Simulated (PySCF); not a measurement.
**Run report: B₂, geometry relaxation**

B₂, multiplicity 3, computed with APF/pob-TZVP, UKS (PySCF 2.14.0).

The geometry comes from this level: GFN2-xTB. Figures and captions count atoms from 1; the log counts them from 0 in places.

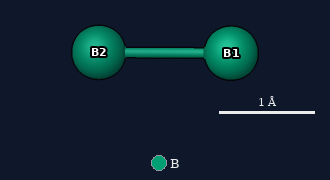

**Figure 1.** The starting structure (ball-and-stick view, seen on its broad side; atoms are numbered from 1 in the order of the input).

## Input (run.py)
```python
import pyscf.grad
from pyscf import gto, dft
from ase.optimize import LBFGS
from pyscf.pbc.tools.pyscf_ase import PySCF, ase_atoms_to_pyscf
from ase import Atoms

atoms = Atoms(['B', 'B'], positions=[
    [0.000000, 0.000000, 0.000000],
    [0.000000, 0.000000, 1.405120],
])

mol = gto.Mole()
mol.atom = ase_atoms_to_pyscf(atoms)
mol.basis = 'pob-tzvp'
mol.verbose = 3
mol.max_memory = 1860
mol.spin = 2
mol.build()

mf = dft.UKS(mol, xc='apf')
mf.max_cycle = 100
atoms.calc = PySCF(method=mf)

opt = LBFGS(atoms, trajectory='opt.traj')
converged = opt.run(fmax=0.02, steps=100)
print('converged:', converged)
print(atoms.get_positions().round(5))
e_ev = atoms.get_potential_energy()
print('energy %.6f eV' % e_ev)
```

Launch command:
```bash
OMP_NUM_THREADS=1 python run.py
```

## What the program printed
```
WARN: HOMO -0.210452529216485 >= LUMO -0.210452529216485

converged SCF energy = -49.2223810722411  <S^2> = 2.0048386  2S+1 = 3.003224
--------------- UKS_Scanner gradients ---------------
         x                y                z
0 B     0.0000000000    -0.0000000000     0.1158349687
1 B    -0.0000000000     0.0000000000    -0.1158349687
----------------------------------------------
       Step     Time          Energy          fmax
LBFGS:    0 18:51:45    -1339.409212        5.956474
converged SCF energy = -49.2361951441036  <S^2> = 2.005236  2S+1 = 3.0034886
--------------- UKS_Scanner gradients ---------------
         x                y                z
0 B     0.0000000000    -0.0000000000    -0.0136253307
1 B     0.0000000000    -0.0000000000     0.0136253307
----------------------------------------------
LBFGS:    1 18:51:47    -1339.785112        0.700643
converged SCF energy = -49.2364996772978  <S^2> = 2.0051997  2S+1 = 3.0034645
--------------- UKS_Scanner gradients ---------------
         x                y                z
0 B    -0.0000000000     0.0000000000    -0.0042342720
1 B    -0.0000000000     0.0000000000     0.0042342720
----------------------------------------------
LBFGS:    2 18:51:48    -1339.793399        0.217735
converged SCF energy = -49.2365301739957  <S^2> = 2.0051832  2S+1 = 3.0034535
--------------- UKS_Scanner gradients ---------------
         x                y                z
0 B     0.0000000000     0.0000000000     0.0002688635
1 B    -0.0000000000     0.0000000000    -0.0002688635
----------------------------------------------
LBFGS:    3 18:51:49    -1339.794229        0.013826
converged: True
[[-0.      -0.      -0.0721 ]
 [ 0.      -0.       1.47722]]
energy -1339.794229 eV
```

## Trajectory as extended XYZ (Å, eV, eV/Å), 4 frames, from step=0 to step=3
```
2
Properties=species:S:1:pos:R:3:forces:R:3 step=0 energy=-1339.40921
B     0.0000    0.0000    0.0000    0.0000   0.0000  -5.9565
B     0.0000    0.0000    1.4051    0.0000   0.0000   5.9565
2
Properties=species:S:1:pos:R:3:forces:R:3 step=1 energy=-1339.78511
B     0.0000    0.0000   -0.0851    0.0000   0.0000   0.7006
B     0.0000    0.0000    1.4902    0.0000   0.0000  -0.7006
2
Properties=species:S:1:pos:R:3:forces:R:3 step=2 energy=-1339.79340
B     0.0000    0.0000   -0.0761    0.0000   0.0000   0.2177
B     0.0000    0.0000    1.4813    0.0000   0.0000  -0.2177
2
Properties=species:S:1:pos:R:3:forces:R:3 step=3 energy=-1339.79423
B     0.0000    0.0000   -0.0721    0.0000   0.0000  -0.0138
B     0.0000    0.0000    1.4772    0.0000   0.0000   0.0138
```

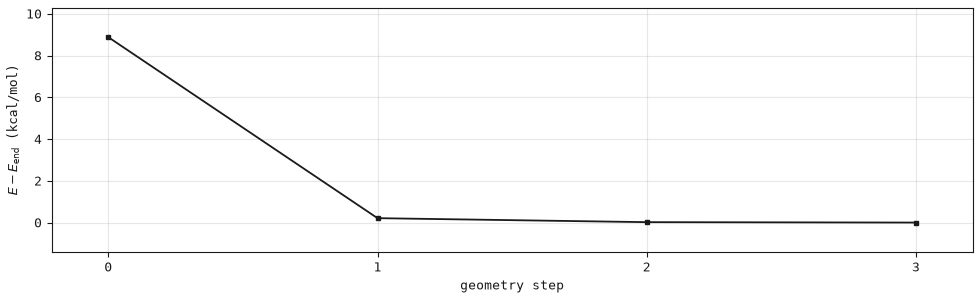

**Figure 2.** Progress of the relaxation, step by step (steps are counted from 0).

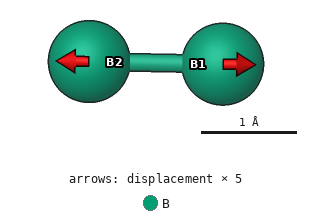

**Figure 3.** The starting structure with the displacements as red arrows, magnified 5 times (ball-and-stick view, seen at a tilt). The two geometries are laid on each other by the best rigid fit. The largest moves after the best rigid fit, 0.072 Å, are those of B1 and B2. Distances before and after: B1–B2 1.405 → 1.549 Å. The energy falls by 8.88 kcal/mol in 3 geometry steps. Largest force component: 6 eV/Å at the start, 0.014 eV/Å at the end. (Atoms are counted from 1 in the order of the input.)

## Results in brief

- outcome: converged
- total energy: −49.236530 hartree
- basis functions: 36
- ⟨S²⟩: 2.005
- dipole moment: 0.00 D
- hardware: 1 thread of Arm Neoverse V1, 24 GiB of memory available, shared host
- wall time: 5.4 s
- peak memory: 0.25 GiB
